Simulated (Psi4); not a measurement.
# C4H8O2 (SMILES C1COCCO1) at TPSS/6-31G(d) (spherical functions)

What is the vertical ionisation energy of C4H8O2 at TPSS/6-31G* (spherical functions)? The job is set up through a Python script.

The calculation is run with Psi4 1.11.

2 further runs of the same task are left out: 2 set aside as unsound or not needed.

## (1) Starting point

C4H8O2 has 14 atoms, charge 0, and is taken as a singlet. As SMILES, `C1COCCO1`. Geometry: relaxed at PBE0-D4/def2-TZVP. The six-membered ring is boat-like, not the chair, which as a rule lies lower.

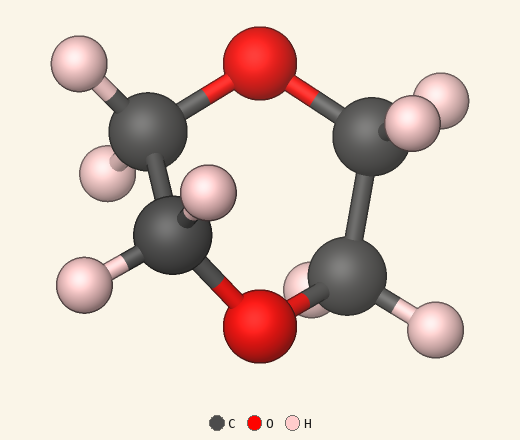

The structure, seen from a chosen angle (carbon dark grey, oxygen red, hydrogen pink).

## (2) The energy at TPSS/6-31G(d) (spherical functions)

File calc.py:

```python
import psi4

psi4.set_memory(1600000000)
psi4.set_num_threads(1)
psi4.set_output_file('run.log', False)

geom = psi4.geometry("""
0 1
C     -1.42695109     0.81227988     1.97015287
C      1.40854516     0.52239589     2.07854756
O      2.26500684    -1.44983568     0.48822964
C      0.68200216    -1.86071883    -1.62788567
C     -0.66357733     0.52604306    -2.42077696
O     -2.26474227     1.45025142    -0.48822964
H     -2.33099607    -0.94839685     2.59986630
H     -2.03532952     2.32404188     3.23989765
H      2.31206102     2.31502789     1.54556920
H      2.00218373     0.06360818     4.00338480
H      1.87698937    -2.54680280    -3.16704870
H     -0.71422199    -3.33789884    -1.20092095
H      0.73315704     1.97113553    -2.94489250
H     -1.84412703     0.15886928    -4.07587469
units bohr
symmetry c1
""")

psi4.set_options({
    'basis': '6-31G*',
    'puream': True,
    'e_convergence': 1e-09,
    'd_convergence': 1e-08,
    'scf_type': 'pk',
    'dft_radial_points': 99,
    'dft_spherical_points': 590,
})

result = psi4.energy("tpss")
print('E =', round(result, 9))
```

Launch:

```sh
python calc.py
```

run.log:

```text
[...]
  Running in c1 symmetry.
[...]
  Nuclear repulsion =  265.681031588873566
[...]
  Multiplicity = 1
[...]
  Nalpha       = 24
  Nbeta        = 24
[...]
    Number of basis functions: 100
[...]
   @RKS iter   1:  -307.36504877167033   -9.53782e-02   7.93573e-03 ADIIS/DIIS
[...]
   @RKS iter  11:  -307.68723225903585   -1.53477e-12   2.96884e-09 DIIS
[...]
    Orbital Energies [Eh]
    ---------------------
    Doubly Occupied:
       1A    -18.895761     2A    -18.895757     3A    -10.038450
       4A    -10.038429     5A    -10.038339     6A    -10.038329
       7A     -0.982508     8A     -0.944790     9A     -0.722537
      10A     -0.645255    11A     -0.620203    12A     -0.504347
      13A     -0.472805    14A     -0.462247    15A     -0.445848
      16A     -0.388344    17A     -0.375823    18A     -0.355483
      19A     -0.355088    20A     -0.344059    21A     -0.317635
      22A     -0.237780    23A     -0.210780    24A     -0.198028
[...]
  @RKS Final Energy:  -307.68723225903585
   => Energetics <=
    Nuclear Repulsion Energy =            265.6810315888735659
    One-Electron Energy =                -944.8569229380104844
    Two-Electron Energy =                 413.5398953560009545
    DFT Exchange-Correlation Energy =     -42.0512362658998953
    Empirical Dispersion Energy =           0.0000000000000000
    VV10 Nonlocal Energy =                  0.0000000000000000
    Total Energy =                       -307.6872322590358522
[...]
 Multipole Moments:
 ------------------------------------------------------------------------------------
     Multipole            Electronic (a.u.)      Nuclear  (a.u.)        Total (a.u.)
 ------------------------------------------------------------------------------------
 L = 1.  Multiply by 2.5417464519 to convert [e a0] to [Debye]
 Dipole X            :          0.0002244           -0.0003283           -0.0001039
 Dipole Y            :          0.0002892           -0.0004864           -0.0001972
 Dipole Z            :         -0.0000134           -0.0000290           -0.0000424
 Magnitude           :                                                    0.0002269
[...]
```

The script printed:

```text
E = -307.687232259
```

Run time: 56 s. Hardware: 1 thread of Intel Xeon 6975P-C (Granite Rapids), shared host; peak memory 0.83 GiB.

## (3) The doublet cation: energy and gradient at UTPSS/6-31G(d) (spherical functions)

File c4h8o2.xyz:

```xyz
14
C4H8O2
C     -0.755110     0.429840     1.042560
C      0.745370     0.276440     1.099920
O      1.198590    -0.767220     0.258360
C      0.360900    -0.984650    -0.861440
C     -0.351150     0.278370    -1.281020
O     -1.198450     0.767440    -0.258360
H     -1.233510    -0.501870     1.375790
H     -1.077050     1.229830     1.714480
H      1.223490     1.225060     0.817880
H      1.059510     0.033660     2.118500
H      0.993260    -1.347710    -1.675930
H     -0.377950    -1.766340    -0.635500
H      0.387970     1.043080    -1.558370
H     -0.975870     0.084070    -2.156860
```

File job.py:

```python
import psi4

psi4.set_memory('1600 MB')
psi4.set_num_threads(1)
psi4.core.set_output_file('output.dat', False)

with open('c4h8o2.xyz') as f:
    atoms = ''.join(f.readlines()[2:])
mol = psi4.geometry('1 2\n' + atoms + 'symmetry c1\nno_reorient\nno_com')

options = {'basis': '6-31G*', 'reference': 'uks', 'puream': True, 'e_convergence': 1e-09, 'd_convergence': 1e-08, 'scf_type': 'pk', 'dft_radial_points': 99, 'dft_spherical_points': 590, 'maxiter': 100}
psi4.set_options(options)

energy_value, wavefunction = psi4.gradient('TPSS', molecule=mol, return_wfn=True)
print('gradient / Eh bohr^-1')
print(energy_value.np.round(6))
print(f'energy = {wavefunction.energy():.10f} Eh')
```

Launch:

```sh
python job.py
```

output.dat, shortened:

```text
[...]
  Running in c1 symmetry.
[...]
  Nuclear repulsion =  265.681031509383217
[...]
  Multiplicity = 2
[...]
  Nalpha       = 24
  Nbeta        = 23
[...]
    Number of basis functions: 100
[...]
   @UKS iter   1:  -307.19746322312017    7.22073e-02   5.85003e-03 DIIS/ADIIS
[...]
   @UKS iter  14:  -307.37312910791758   -9.15179e-12   7.47204e-09 DIIS
[...]
   @S^2 Observed:                7.520388171E-01
[...]
  @UKS Final Energy:  -307.37312910791758
   => Energetics <=
    Nuclear Repulsion Energy =            265.6810315093832173
    One-Electron Energy =                -933.3218186600277022
    Two-Electron Energy =                 401.9319500910000897
    DFT Exchange-Correlation Energy =     -41.6642920482732535
    Empirical Dispersion Energy =           0.0000000000000000
    VV10 Nonlocal Energy =                  0.0000000000000000
    Total Energy =                       -307.3731291079175776
[...]
 Multipole Moments:
[...]
  -Total Gradient:
     Atom            X                  Y                   Z
    ------   -----------------  -----------------  -----------------
       1        0.002690201882    -0.020113364005    -0.006463363124
       2       -0.002587272029     0.012288855544    -0.017218760402
       3       -0.007778759579     0.004991574052    -0.001689853500
       4       -0.016881349383     0.000105308068     0.012990741672
       5        0.016772581861     0.007689296976     0.010685011649
       6        0.007786780274    -0.004974488011     0.001679242639
       7        0.003083683742     0.005535827301     0.002267172111
       8        0.004874047359    -0.001211135852    -0.000225773714
       9       -0.003114556714    -0.003101156162     0.005088341489
      10       -0.004881686958     0.000833388318    -0.000933080843
      11       -0.002827642832     0.004108517111    -0.000711550204
      12        0.003080503412     0.003133556985    -0.005094577361
[...]
```

On the terminal:

```text
gradient / Eh bohr^-1
[[ 0.00269  -0.020113 -0.006463]
 [-0.002587  0.012289 -0.017219]
 [-0.007779  0.004992 -0.00169 ]
 [-0.016881  0.000105  0.012991]
 [ 0.016773  0.007689  0.010685]
 [ 0.007787 -0.004974  0.001679]
 [ 0.003084  0.005536  0.002267]
 [ 0.004874 -0.001211 -0.000226]
 [-0.003115 -0.003101  0.005088]
 [-0.004882  0.000833 -0.000933]
 [-0.002828  0.004109 -0.000712]
 [ 0.003081  0.003134 -0.005095]
 [-0.003042 -0.005555 -0.002259]
 [ 0.002826 -0.003731  0.001886]]
energy = -307.3731291079 Eh
```

Run time: 1.8 min. Hardware: 1 thread of Intel Xeon 6975P-C (Granite Rapids), shared host; peak memory 0.84 GiB.

## (4) What came out

At TPSS/6-31G* (spherical functions):

| quantity | value |
| --- | --- |
| singlet C4H8O2: total energy | -307.68723 Eh |
| singlet C4H8O2: dipole moment | 0.00 D |
| singlet C4H8O2: HOMO energy | -5.39 eV |
| singlet C4H8O2: LUMO energy | 2.08 eV |
| singlet C4H8O2: HOMO–LUMO gap | 7.47 eV |
| doublet cation: total energy | -307.37313 Eh |
| doublet cation: HOMO energy (highest over α and β) | -12.14 eV |
| doublet cation: LUMO energy (lowest over α and β) | -11.70 eV |
| doublet cation: ⟨S²⟩ | 0.752 |
| doublet cation: largest force on an atom | 1.096 eV/Å |
| vertical ionisation energy (to the doublet cation) | 8.547 eV |

**Reading.** Removing an electron at fixed nuclei costs 8.55 eV (825 kJ/mol). The negative HOMO energy of the first species, 5.39 eV, lies 3.16 eV below that difference.
